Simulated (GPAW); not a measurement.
# A Mn chain with one O atom in line: converging a transmission

How do the numerical settings move the conductance of a Mn chain with one O atom in line?

Program: GPAW 26.7.0. Level of theory: GPAW LCAO, PAW setups; Landauer transmission from Green's functions with principal layers (ASE), zero bias. Results are calculated unless marked as measured.

### Step 1. The structure

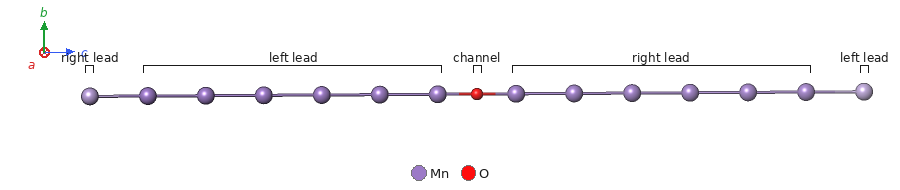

The cell as given, from the side, with the c axis across the page (manganese light purple, oxygen red). Some periodic images of atoms are drawn too.

The cell holds 13 atoms: 12 Mn and 1 O. Its edges and angles: a = 9.000 Å, b = 9.000 Å, c = 30.880 Å, α = 90.0°, β = 90.0°, γ = 90.0°. Regions: left lead, 6 atoms (6 Mn); channel, 1 atom (1 O); right lead, 6 atoms (6 Mn). Vacuum lies along a and b. The structure is stacked along c, and the current runs across the ab planes.

### Step 2. The reference run

All settings start at ordinary values; they are then varied in turn, with meshes following the cell where its length changes.

Input file run.py:

```python
import json
import numpy as np
from ase import Atoms
from ase.transport.calculators import TransportCalculator
from gpaw import GPAW, FermiDirac
from gpaw.lcao.tools import get_lcao_hamiltonian
from scipy.linalg import eigh

# The junction with lead layers at both ends, along the third cell vector
device = Atoms(
    ['Mn', 'Mn', 'Mn', 'Mn', 'Mn', 'Mn', 'O', 'Mn', 'Mn', 'Mn', 'Mn', 'Mn', 'Mn'],
    positions=[
        [4.50000, 4.50000, 1.25000],
        [4.50000, 4.50000, 3.75000],
        [4.50000, 4.50000, 6.25000],
        [4.50000, 4.50000, 8.75000],
        [4.50000, 4.50000, 11.25000],
        [4.50000, 4.50000, 13.75000],
        [4.50000, 4.50000, 15.43990],
        [4.50000, 4.50000, 17.12980],
        [4.50000, 4.50000, 19.62980],
        [4.50000, 4.50000, 22.12980],
        [4.50000, 4.50000, 24.62980],
        [4.50000, 4.50000, 27.12980],
        [4.50000, 4.50000, 29.62980]],
    cell=[[9.0, 0.0, 0.0], [0.0, 9.0, 0.0], [0.0, 0.0, 30.8798]],
    pbc=True,
    magmoms=[4.0, 4.0, 4.0, 4.0, 4.0, 4.0, 0.0, 4.0, 4.0, 4.0, 4.0, 4.0, 4.0])

# One principal layer of the lead: the first 4 atoms of the device
lead = Atoms(
    ['Mn', 'Mn', 'Mn', 'Mn'],
    positions=[
        [4.50000, 4.50000, 1.25000],
        [4.50000, 4.50000, 3.75000],
        [4.50000, 4.50000, 6.25000],
        [4.50000, 4.50000, 8.75000]],
    cell=[[9.0, 0.0, 0.0], [0.0, 9.0, 0.0], [0.0, 0.0, 10.0]],
    pbc=True,
    magmoms=[4.0, 4.0, 4.0, 4.0])

settings = dict(mode='lcao', basis='dzp', xc='LDA', h=0.18,
                occupations=FermiDirac(0.1), maxiter=250,
                mixer=dict(beta=0.05, nmaxold=8, weight=100.0),
                convergence=dict(density=0.0001))
energies = np.arange(-2, 2 + 1e-9, 0.05)
eta = 0.0001
n1, n2 = 1, 1
# k and -k transmit alike, so half of the mesh across the current serves
mesh = [(i, j) for i in range(n1) for j in range(n2) if (i, j) <= (-i % n1, -j % n2)]
weights = np.array([1 if (i, j) == (-i % n1, -j % n2) else 2 for i, j in mesh]) / (n1 * n2)


def ground_state(atoms, size, txt):
    atoms.calc = GPAW(kpts={'size': size, 'gamma': True}, symmetry={'tolerance': 1e-3}, txt=txt, **settings)
    atoms.get_potential_energy()
    return atoms.calc.get_fermi_level()


def blocks(atoms, fermi, points, nz, cells):
    """H - E_F S and S between cell 0 and the cells above it, at each point across the current."""
    kz = np.arange(nz) / nz
    calc = atoms.calc.fixed_density(kpts=[(*k, z) for k in points for z in kz], symmetry='off', txt=None)
    H, S = get_lcao_hamiltonian(calc)
    H = (H - fermi * S).reshape(len(H), len(points), nz, *S.shape[1:])
    S = S.reshape(H.shape[1:])
    phases = [np.exp(-2j * np.pi * kz * R) / nz for R in cells]
    return [(np.einsum('skzij,z->ksij', H, p), np.einsum('kzij,z->kij', S, p)) for p in phases]


def pair(a, b):
    return np.block([[a, b], [b.T.conj(), a]])


def count_channels(h, s, cells, nk=240):
    """Half the number of times that the lead's bands cross each energy, unfolded to its shortest repeat."""
    b = len(h) // cells
    bands = []
    for k in (np.arange(nk + 1) + 0.5) / nk:
        hk, sk = h[:b, :b].copy(), s[:b, :b].copy()
        for R in range(1, cells):
            phase, block = np.exp(2j * np.pi * k * R), slice(R * b, (R + 1) * b)
            hk += h[:b, block] * phase + (h[:b, block] * phase).T.conj()
            sk += s[:b, block] * phase + (s[:b, block] * phase).T.conj()
        bands.append(eigh(hk, sk, eigvals_only=True))
    below = np.array(bands)[:, :, None] < energies
    return (below[1:] != below[:-1]).sum((0, 1)) / 2


fermi_lead = ground_state(lead, (1, 1, 11), 'lead.txt')
fermi_device = ground_state(device, (1, 1, 3), 'device.txt')
T, channels, eigen, tail, misfit, shifts = [], [], [], 0.0, 0.0, []
for first in range(0, len(mesh), 328):
    points = [(i / n1, j / n2) for i, j in mesh[first:first + 328]]
    (H0k, S0k), (H1k, S1k), (H2k, _) = blocks(lead, fermi_lead, points, 5, range(3))
    [(Hk, Sk)] = blocks(device, fermi_device, points, 2, [0])
    tail = max(tail, abs(H2k).max())
    for H0, S0, H1, S1, H, S in zip(H0k, S0k, H1k, S1k, Hk, Sk):
        n = len(S0)
        # Shift the lead onto the potential of the device's first layer
        shift = ((H[:, 0, 0] - H0[:, 0, 0]) / S0[0, 0]).real.mean()
        shifts.append(shift)
        misfit = max(misfit, abs(H[:, :n, :n] - H0 - shift * S0).max())
        Tk, Ck, Ek = [], [], []
        for s in range(len(H)):
            t = s % len(H0)  # a lead without moments serves both spins
            h1, s1 = pair(H0[t] + shift * S0, H1[t] + shift * S1), pair(S0, S1)
            leads = dict(h1=h1, s1=s1, energies=energies, eta=eta, eta1=eta, eta2=eta)
            calc = TransportCalculator(h=H[s], s=S, eigenchannels=0, **leads)
            Tk.append(calc.get_transmission())
            Ck.append(count_channels(h1, s1, 8))
        T.append(Tk)
        channels.append(Ck)
        eigen.append(Ek)
T, channels = np.array(T), np.array(channels)
mean, open_channels = np.einsum('kse,k->se', T, weights), np.einsum('kse,k->se', channels, weights)

print(f'basis functions: device {len(S)}, principal layer {n}')
print(f'Fermi level: lead {fermi_lead:.4f} eV, device {fermi_device:.4f} eV; lead shifted by {np.mean(shifts):.4f} eV')
print(f'largest coupling past the next layer {tail:.2e} eV, largest misfit of the first layer {misfit:.3f} eV')
print('  E-E_F (eV)   ' + 'T up        T down      channels up  channels down')
for e, t, c in zip(energies, mean.T, open_channels.T):
    print(f'{e:10.3f}  ', *[f'{x:11.4e}' for x in t], *[f'{x:9.4f}' for x in c])

kT = 8.617333e-5 * 77
fine = np.linspace(energies[0], energies[-1], 4001)
both = np.exp(np.interp(fine, energies, np.log(np.maximum(mean.sum(0) * 2 / len(mean), 1e-30))))
fermi = lambda mu: 1 / (1 + np.exp(np.clip((fine - mu) / kT, -200, 200)))
slope = fermi(0) * (1 - fermi(0)) / kT
G = np.trapezoid(both * slope, fine) / 2
seebeck = -np.trapezoid(both * slope * fine, fine) / (2 * G * 77) * 1e6
print(f'conductance at 77 K: {G:.5g} G0 a cell; thermopower {seebeck:.4g} uV/K')
bias = [0.1, 0.2, 0.5, 1.0, 1.5, 2.0]
current = [38.74 * np.trapezoid(both * (fermi(V / 2) - fermi(-V / 2)), fine) for V in bias]
for V, I in zip(bias, current):
    print(f'current from the zero-bias T(E) at {V} V: {I:.5g} uA')
zero = abs(energies).argmin()
json.dump(dict(energies=energies.tolist(), T=mean.tolist(), channels=open_channels.tolist(), G=G, seebeck=seebeck,
               bias=bias, current=current, tail=tail, misfit=misfit, shift=np.mean(shifts), n_device=len(S), n_lead=n,
               fermi=[fermi_lead, fermi_device], energy=device.get_potential_energy(),
               moments=device.get_magnetic_moments().tolist(), mesh=mesh, weights=weights.tolist(),
               T_k=T[:, :, zero].tolist(), eigen=np.array(eigen[0]).tolist()), open('result.json', 'w'))
```

On the command line:

```sh
$ OMP_NUM_THREADS=1 OPENBLAS_NUM_THREADS=1 python run.py
```

What it wrote:

```text
basis functions: device 361, principal layer 116
Fermi level: lead -2.4588 eV, device -2.5614 eV; lead shifted by -0.0132 eV
largest coupling past the next layer 1.47e-07 eV, largest misfit of the first layer 0.061 eV
  E-E_F (eV)   T up        T down      [channel counts left out]
    -2.000    2.1321e+00  4.1064e-02
    -1.950    2.0292e+00  4.3029e-02
    -1.900    1.9231e+00  4.4854e-02
    -1.850    1.8157e+00  4.6534e-02
    -1.800    1.6495e+00  4.8069e-02
    -1.750    1.5935e+00  4.9462e-02
    -1.700    1.2304e+00  5.0719e-02
    -1.650    1.3903e+00  5.1848e-02
    -1.600    1.2969e+00  5.2859e-02
    -1.550    1.2065e+00  5.3758e-02
    -1.500    1.1083e+00  5.4556e-02
    -1.450    8.9943e-01  5.5258e-02
    -1.400    7.4473e-01  5.5871e-02
    -1.350    6.3832e-01  5.6401e-02
    -1.300    7.1275e-01  5.6851e-02
    -1.250    8.4511e-01  5.7224e-02
[...]
1.650    3.0231e-01  1.0159e+00
     1.700    2.8511e-01  1.0014e+00
     1.750    2.7395e-01  6.6212e-01
     1.800    2.7149e-01  7.2263e-01
     1.850    2.6771e-01  7.5996e-01
     1.900    2.6277e-01  7.8265e-01
     1.950    2.5685e-01  7.9502e-01
     2.000    2.5011e-01  7.9927e-01
conductance at 77 K: 1.2207 G0 a cell; thermopower -0.227 uV/K
current from the zero-bias T(E) at 0.1 V: 9.5502 uA
current from the zero-bias T(E) at 0.2 V: 17.987 uA
current from the zero-bias T(E) at 0.5 V: 37.944 uA
current from the zero-bias T(E) at 1.0 V: 70.415 uA
current from the zero-bias T(E) at 1.5 V: 105.38 uA
current from the zero-bias T(E) at 2.0 V: 144.17 uA
```

Elapsed: 3.7 min, on 1 thread of Arm Neoverse V2, shared host; peak memory 2.1 GiB.

Numbers from this step:

```
conductance                                    : 1.221 G₀
largest coupling past the next principal layer : 1.47e-7 eV
largest misfit of the first principal layer    : 0.06051 eV
shift that aligns the lead                     : -0.01319 eV
basis functions of the junction                : 361
basis functions of a principal layer           : 116
transmission at the Fermi level, spin up       : 0.3526
transmission at the Fermi level, spin down     : 2.069
```

Each spin. Table of transmission, zone mean by energy, zero at the Fermi level:

| energy (eV) | T, spin up | T, spin down |
| --- | --- | --- |
| -2.000 | 2.13 | 0.0411 |
| -1.800 | 1.65 | 0.0481 |
| -1.650 | 1.39 | 0.0518 |
| -1.600 | 1.30 | 0.0529 |
| -1.400 | 0.745 | 0.0559 |
| -1.200 | 0.941 | 0.0575 |
| -1.100 | 0.997 | 0.0579 |
| -1.000 | 0.930 | 0.0581 |
| -0.800 | 0.729 | 0.0579 |
| -0.600 | 0.576 | 0.0585 |
| -0.400 | 0.473 | 0.0659 |
| -0.200 | 0.402 | 0.124 |
| 0.000 | 0.353 | 2.07 |
| 0.200 | 0.316 | 2.47 |
| 0.400 | 0.286 | 2.54 |
| 0.600 | 0.259 | 2.67 |
| 0.800 | 0.323 | 2.76 |
| 1.000 | 0.372 | 2.86 |
| 1.050 | 0.376 | 2.93 |
| 1.100 | 0.377 | 2.88 |
| 1.200 | 0.374 | 2.72 |
| 1.400 | 0.355 | 1.03 |
| 1.600 | 0.317 | 1.02 |
| 1.800 | 0.271 | 0.723 |
| 2.000 | 0.250 | 0.799 |

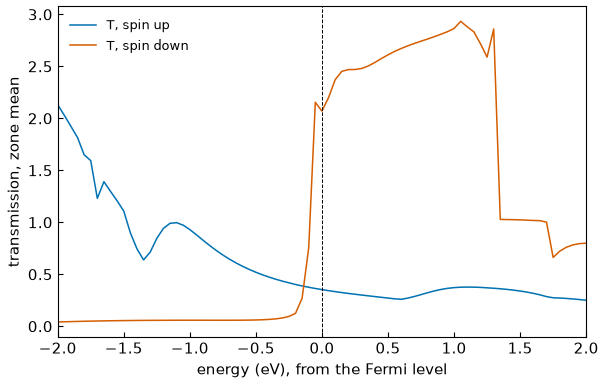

Transmission, zone mean against energy.

Not self-consistent under bias; the bias window is split evenly. Current through one cell, from the zero-bias transmission against bias:

| bias (V) | current through one cell, from the zero-bias transmission (μA) |
| --- | --- |
| 0.100 | 9.55 |
| 0.200 | 18.0 |
| 0.500 | 37.9 |
| 1.000 | 70.4 |
| 1.500 | 105 |
| 2.000 | 144 |

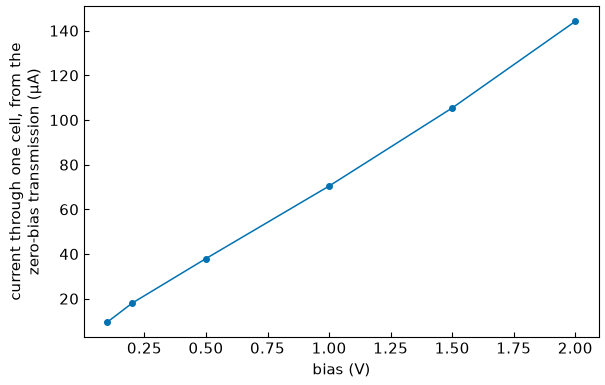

Current through one cell, from the zero-bias transmission against bias.

Site moment by atom:

| atom | site moment (μB) |
| --- | --- |
| Mn1 | 4.00 |
| Mn2 | 3.99 |
| Mn3 | 3.99 |
| Mn4 | 4.00 |
| Mn5 | 4.08 |
| Mn6 | 4.06 |
| O7 | 0.09 |
| Mn8 | 4.06 |
| Mn9 | 4.08 |
| Mn10 | 4.00 |
| Mn11 | 3.99 |
| Mn12 | 3.99 |
| Mn13 | 4.00 |

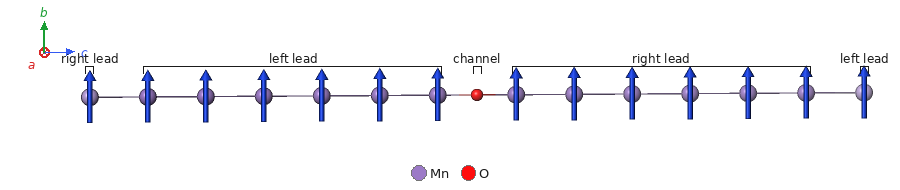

Site moment as arrows, the longest 4.08 μB. Up and down stand for the sign. Arrows give size and sign along the axis of quantisation, drawn up and down the page. Some periodic images of atoms are drawn too.

Couplings past the next layer reach 1.5e-7 eV, small enough to drop; the matrix elements of the cell's first layer differ from the bulk lead's by up to 0.061 eV. That layer keeps its own values in the calculation, and only beyond it is the lead taken as perfect. The Fermi levels of lead and junction count from different zeros of potential, one for each periodic cell; with both set to zero, the small remaining shift is what aligns them. By hand: G = 1.221 × 77.48 μS = 94.6 μS, a resistance of 10.6 kΩ; at 0.1 V a linear junction would pass 9.46 μA, and the integral over the bias window gives 9.55 μA.

### Step 3. Varying the k-points along the lead: lead_nz = 2

The lead's own mesh along the current sets its density and potential; where the lead is aligned to the junction's end layer, a rigid shift drops out.

Edit run.py of step 2 so:

```diff
@@ -89,3 +89,3 @@
 
-fermi_lead = ground_state(lead, (1, 1, 11), 'lead.txt')
+fermi_lead = ground_state(lead, (1, 1, 2), 'lead.txt')
 fermi_device = ground_state(device, (1, 1, 3), 'device.txt')
```

What it wrote:

```text
basis functions: device 361, principal layer 116
Fermi level: lead -2.4882 eV, device -2.5614 eV; lead shifted by 0.0702 eV
largest coupling past the next layer 1.44e-07 eV, largest misfit of the first layer 0.231 eV
  E-E_F (eV)   T up        T down      channels up  channels down
    -2.000    2.1106e+00  4.1832e-02    4.0000    1.0000
    -1.950    2.0309e+00  3.8912e-02    4.0000    1.0000
    -1.900    1.9605e+00  3.6918e-02    4.0000    1.0000
    -1.850    1.8895e+00  3.5826e-02    4.0000    1.0000
    -1.800    1.7481e+00  3.5577e-02    4.0000    1.0000
    -1.750    1.6330e+00  3.6117e-02    4.0000    1.0000
    -1.700    1.4589e+00  3.7408e-02    4.0000    1.0000
    -1.650    1.3068e+00  3.9425e-02    4.0000    1.0000
    -1.600    1.1905e+00  4.2145e-02    4.0000    1.0000
    -1.550    1.1405e+00  4.5526e-02    4.0000    1.0000
    -1.500    1.1511e+00  4.9492e-02    4.0000    1.0000
    -1.450    9.0981e-01  5.3905e-02    3.0000    1.0000
    -1.400    9.3362e-01  5.8549e-02    3.0000    1.0000
    -1.350    5.7056e-01  6.3126e-02    1.0000    1.0000
    -1.300    7.0855e-01  6.7276e-02    1.0000    1.0000
    -1.250    8.3641e-01  7.0623e-02    1.0000    1.0000
[...]
1.650    2.7154e-01  8.6369e-01    3.0000    2.0000
     1.700    2.5724e-01  8.0941e-01    3.0000    2.0000
     1.750    2.4606e-01  8.0506e-01    3.0000    2.0000
     1.800    2.3965e-01  8.2513e-01    2.0000    2.0000
     1.850    2.4208e-01  5.5936e-01    2.0000    1.0000
     1.900    2.4574e-01  8.1777e-01    2.0000    1.0000
     1.950    2.4989e-01  8.1779e-01    2.0000    1.0000
     2.000    2.5361e-01  8.1642e-01    2.0000    1.0000
conductance at 77 K: 0.69827 G0 a cell; thermopower -27.73 uV/K
current from the zero-bias T(E) at 0.1 V: 5.829 uA
current from the zero-bias T(E) at 0.2 V: 12.73 uA
current from the zero-bias T(E) at 0.5 V: 31.67 uA
current from the zero-bias T(E) at 1.0 V: 64.12 uA
current from the zero-bias T(E) at 1.5 V: 99.267 uA
current from the zero-bias T(E) at 2.0 V: 137.93 uA
```

Wall time 3.5 min (1 thread); peak memory 2.1 GiB.

Numbers from this step:

```yaml
conductance: 0.6983 G₀
largest_coupling_past_the_next_principal_layer: 1.44e-7 eV
largest_misfit_of_the_first_principal_layer: 0.2310 eV
shift_that_aligns_the_lead: 0.07018 eV
transmission_at_the_fermi_level_spin_up: 0.3487
lead_channels_spin_up: 1
transmission_at_the_fermi_level_spin_down: 1.031
lead_channels_spin_down: 2
```

Each spin. Table of transmission, zone mean by energy, zero at the Fermi level:

| energy (eV) | T, spin up | T, spin down |
| --- | --- | --- |
| -2.000 | 2.11 | 0.0418 |
| -1.800 | 1.75 | 0.0356 |
| -1.600 | 1.19 | 0.0421 |
| -1.400 | 0.934 | 0.0585 |
| -1.200 | 0.933 | 0.0728 |
| -1.100 | 0.998 | 0.0733 |
| -1.000 | 0.937 | 0.0689 |
| -0.800 | 0.730 | 0.0549 |
| -0.600 | 0.569 | 0.0462 |
| -0.400 | 0.463 | 0.0510 |
| -0.200 | 0.395 | 0.117 |
| -0.100 | 0.369 | 0.972 |
| 0.000 | 0.349 | 1.03 |
| 0.200 | 0.318 | 2.35 |
| 0.400 | 0.293 | 2.53 |
| 0.600 | 0.266 | 2.63 |
| 0.700 | 0.555 | 2.76 |
| 0.800 | 0.331 | 2.81 |
| 1.000 | 0.329 | 2.76 |
| 1.200 | 0.394 | 3.02 |
| 1.300 | 0.405 | 1.54 |
| 1.400 | 0.375 | 1.02 |
| 1.600 | 0.289 | 0.929 |
| 1.800 | 0.240 | 0.825 |
| 2.000 | 0.254 | 0.816 |

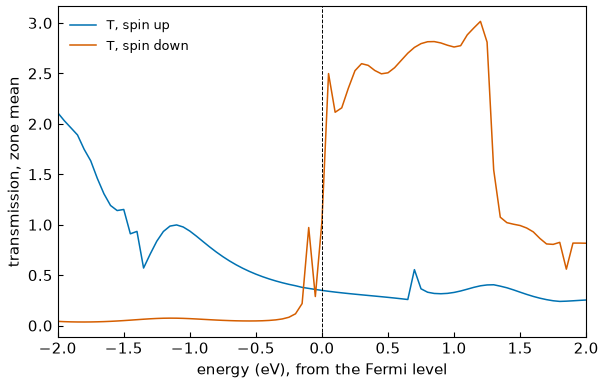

Transmission, zone mean against energy.

Crossings of the lead's bands, unfolded to its shortest repeat. Open channels, zone mean against energy, zero at the Fermi level:

| energy (eV) | channels, spin up | channels, spin down |
| --- | --- | --- |
| -2.000 | 4 | 1 |
| -1.800 | 4 | 1 |
| -1.600 | 4 | 1 |
| -1.400 | 3 | 1 |
| -1.200 | 1 | 1 |
| -1.000 | 1 | 1 |
| -0.800 | 1 | 1 |
| -0.600 | 1 | 1 |
| -0.400 | 1 | 1 |
| -0.200 | 1 | 1 |
| 0.000 | 1 | 2 |
| 0.200 | 1 | 4 |
| 0.400 | 1 | 4 |
| 0.600 | 1 | 4 |
| 0.800 | 3 | 4 |
| 1.000 | 3 | 4 |
| 1.200 | 3 | 6 |
| 1.400 | 3 | 6 |
| 1.600 | 3 | 2 |
| 1.800 | 2 | 2 |
| 2.000 | 2 | 1 |

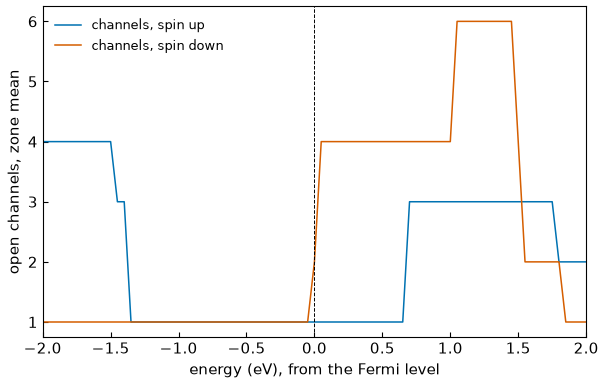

Open channels, zone mean against energy.

Not self-consistent under bias; the bias window is split evenly. Table of current through one cell, from the zero-bias transmission by bias:

| bias (V) | current through one cell, from the zero-bias transmission (μA) |
| --- | --- |
| 0.100 | 5.83 |
| 0.200 | 12.7 |
| 0.500 | 31.7 |
| 1.000 | 64.1 |
| 1.500 | 99.3 |
| 2.000 | 138 |

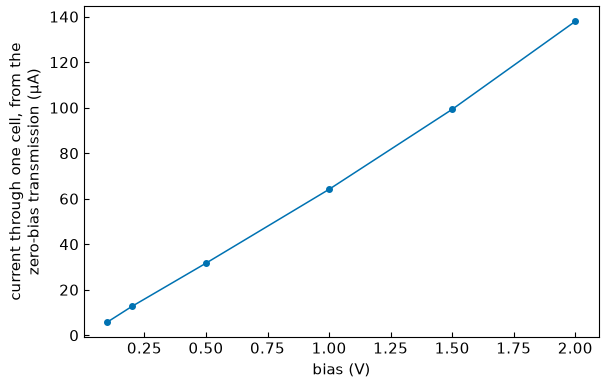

Current through one cell, from the zero-bias transmission against bias.

The conductance, 0.698 G₀, lies 43 % below that of the base run. At -0.05 eV T drops to or jumps from 0.323 where the lead's channel count changes: a band edge of the lead lies in the thermal window, and enters the average.

[end of part 1 of 6]

[Logs are printed without paths, hosts, clocks, repeated set-up lines and the standing remarks that a program may print on its own settings, such as how far it seeks lower states.]

[Hosts, paths, dates, database ids (printed as entryN), source tags and the programs' standing remarks are cut or masked in the printed files.]
